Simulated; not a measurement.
## Electronic structure of H4O2Si in real space

Input

```
crystal:
  periodic: [false, false, false]
  atoms:
    - { symbol: Si, position_ang: [0.0, 0.0, 0.0] }
    - { symbol: H, position_ang: [0.0, 0.0, 1.46] }
    - { symbol: O, position_ang: [1.5842, 0.0, -0.5594] }
    - { symbol: H, position_ang: [1.9006, -0.9521, -0.6761] }
    - { symbol: O, position_ang: [-0.7913, 1.3709, -0.5594] }
    - { symbol: H, position_ang: [-1.7491, 1.1401, -0.7818] }
    - { symbol: H, position_ang: [-0.6877, -1.1914, -0.4862] }
basis:
  gaussian: { orbitals: "6-31G" }
hamiltonian:
  xc: pbe
  dispersion: d4
relax:
  f_tol: 0.02
  max_steps: 40
output:
  orbitals: {}
```

Command:

```sh
dft run input.yaml --threads 1 --pin off --max-ram 2048MiB --backend cpu --events-out ev --progress --plain --runs-dir out
```

The fields are those of the run's last geometry, not of the input's.

These are results of an electronic-structure code, RKS PBE-D4/6-31G, not measurements.

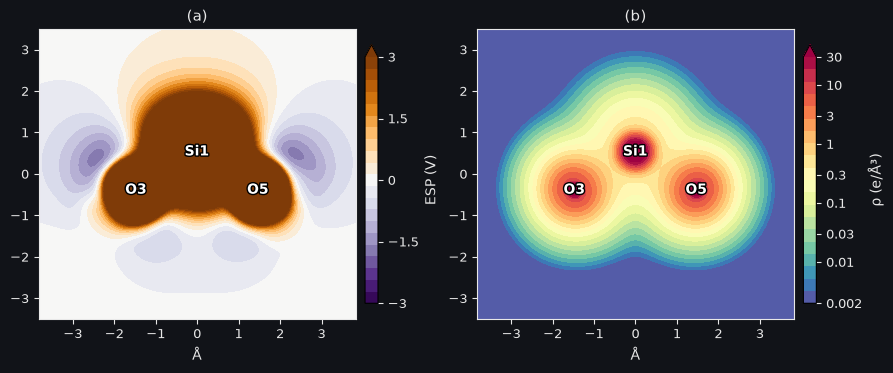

Figure 1. (a) molecular electrostatic potential; (b) total electron density on the plane of atoms O3, Si1 and O5.

**What does the map show?**

The plane passes through Si and O nuclei. Si–O (1.74 Å): ρ is about 0.81 e/Å³ halfway. In this plane, outside the dense part of the molecule, the potential is most negative (−1.7 V) near O3 and O5.

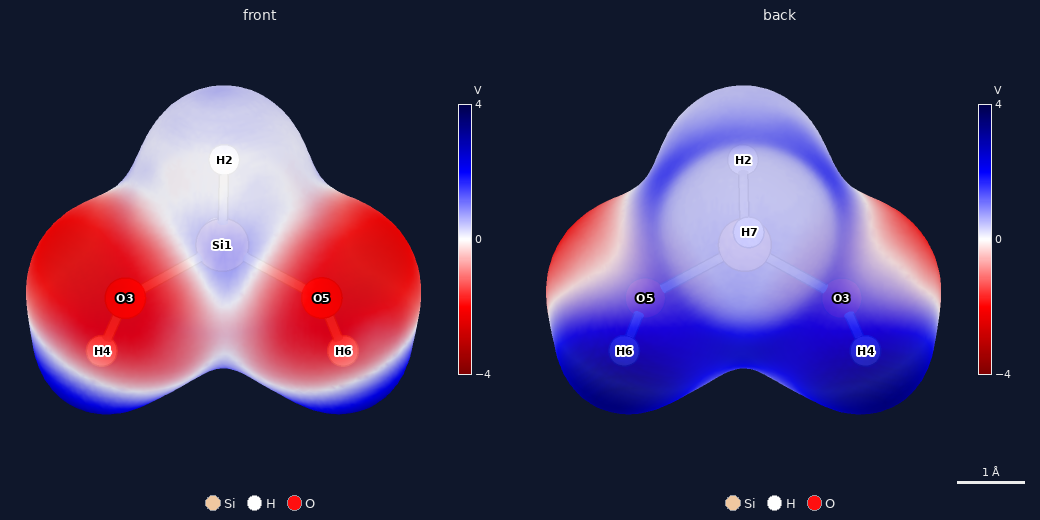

Figure 2. The molecular electrostatic potential painted on the density surface at 0.004 e/bohr³, seen from the front and from behind; the colour scale runs from red (negative) to blue (positive).

**Which sites attract a positive test charge, and which a negative one?**

A positive charge is drawn to the negative regions and a negative charge to the positive ones. The most negative region (about −2.3 V) lies over O3 and O5, the most positive (about +3.4 V) over H4 and H6.

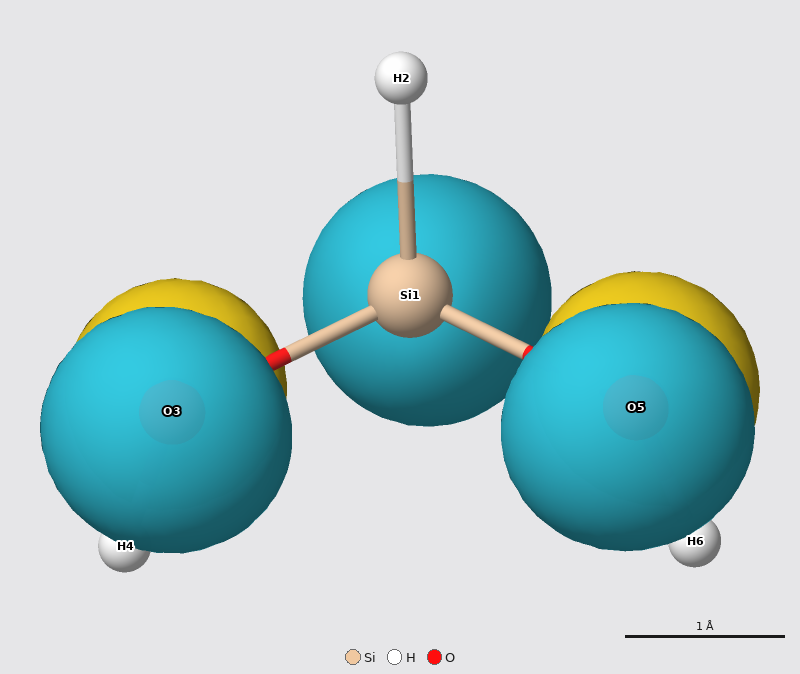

Figure 3. The HOMO at ±0.15 Å⁻³ᐟ² (yellow and cyan are the two phases), seen across its widest extent.

**Where does this orbital lie, and at what energy?**

It lies mainly on O3 (about 35 %), O5 (about 35 %) and H7 (about 15 %). Its energy is −6.86 eV.

Time and hardware: the PBE-D4/6-31G relaxation behind this (7 atoms in its input) took 11 s on one thread of Arm Neoverse V2, with a peak memory of 0.1 GiB. The host was shared, and the program was a development build.
